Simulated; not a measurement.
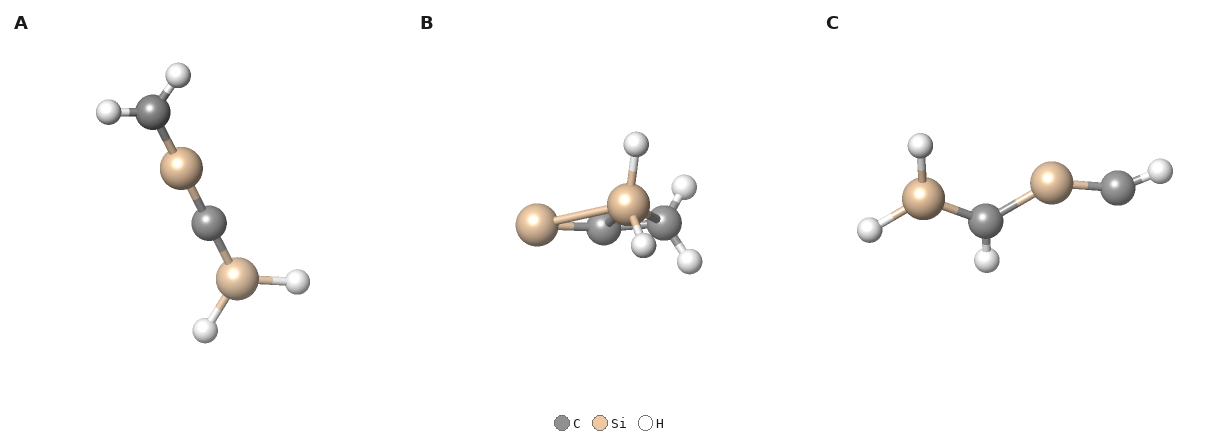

3 stationary structures of one formula. Geometries: PBE0-D4/def2-TZVP. Electronic energies: RHF-CCSD(T) (frozen core)/def2-TZVPP, without zero-point energy. No frequency run is at hand to confirm each as a minimum. Each is one conformer, not always the lowest.

### Rank them by energy, lowest first.

B is lowest (Cs); A lies 2.245 eV above it, C lies 2.520 eV above it (Cs).

Time and hardware: 3 timed runs behind this (CCSD(T)/def2-TZVPP; inputs of 8 atoms) needed 54 to 63 s of wall time each, on 2 threads of Arm Neoverse V2. The hosts were shared, and the program was a development build.
